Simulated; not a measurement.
## Run report: C2H5AlF (charge +1), single-point calculation

System: C2H5AlF, charge +1.
Method: PBE0/def2-SVP, RKS, dispersion D4.

The geometry was optimised with PBE0/def2-SVP.

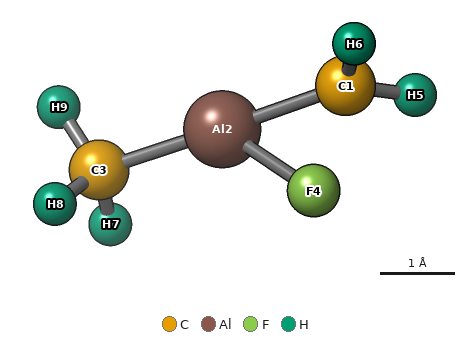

Fig. 1: The structure (ball-and-stick view, seen at a tilt; atoms are numbered from 1 in the order of the input). Sticks mark near contacts.

## Input
```yaml
crystal:
  periodic: [false, false, false]
  atoms:
    - {symbol: C, position_ang: [-0.702572, 1.466747, -1.115514]}
    - {symbol: Al, position_ang: [-0.034983, 0.114791, 0.057573]}
    - {symbol: C, position_ang: [0.615089, -1.206508, 1.263705]}
    - {symbol: F, position_ang: [-0.173627, 0.169564, -1.805158]}
    - {symbol: H, position_ang: [-1.756653, 1.551054, -1.409993]}
    - {symbol: H, position_ang: [-0.088038, 2.285278, -1.512209]}
    - {symbol: H, position_ang: [-0.105675, -2.038346, 1.333018]}
    - {symbol: H, position_ang: [1.575742, -1.608700, 0.902304]}
    - {symbol: H, position_ang: [0.759417, -0.780281, 2.268973]}
basis:
  gaussian: {orbitals: def2-SVP}
total_charge: 1
magnetization: {spin_polarized: false}
hamiltonian: {xc: pbe0, dispersion: d4}
```

Hardware: 1 thread of Arm Neoverse V1, 24 GiB of memory available, shared host.

Command:
```bash
dft run in.yaml --threads 1 --pin off --max-ram 3480MiB --events-out events.jsonl --progress --plain --runs-dir runs
```

## The program's output
```
Functional definition: PBE0
  name "PBE0"
  parameter a = 0.25
  parameter kappa = 0.804
  parameter beta = 0.06672455060314922
  exchange = (1 - a)*pbe_x(kappa = kappa, mu = beta*pi^2/3) + a*exact_x
  correlation = pbe_c(beta = beta)
980 factors; their error is unknown
mean field evaluation 1: about -11434.7182 eV, gradient 7.6e1 eV
mean field evaluation 2: about -11426.3665 eV, gradient 1.0e2 eV
mean field evaluation 4: about -11447.1524 eV, gradient 4.9e0 eV
mean field evaluation 8: about -11447.2032 eV, gradient 5.9e-2 eV
mean field evaluation 16: about -11447.2989 eV, gradient 3.0e-5 eV
mean field -11447.29890791 eV, -420.6804756078 hartree, gradient 3.0e-5 eV, S^2 0.000000; 0 other end points of the search recorded, 0 dependent functions left out
reference -11447.29893474 eV, -420.6804765937 hartree; 19, 19 occupied and 66, 66 virtual orbitals, 980 factors
Total energy: -11447.38802092 eV, -420.6837504505 hartree
```

## Summary

```json
{"quantity": "outcome", "value": "converged"}
{"quantity": "total energy", "value": "−420.683750 hartree"}
{"quantity": "SCF energy", "value": "−420.680477 hartree"}
{"quantity": "dispersion energy", "value": "−0.003274 hartree"}
{"quantity": "basis functions", "value": "85"}
{"quantity": "SCF solution under orbital rotations", "value": "stable"}
{"quantity": "wall time", "value": "2.2 s"}
{"quantity": "peak memory", "value": "0.15 GiB"}
```
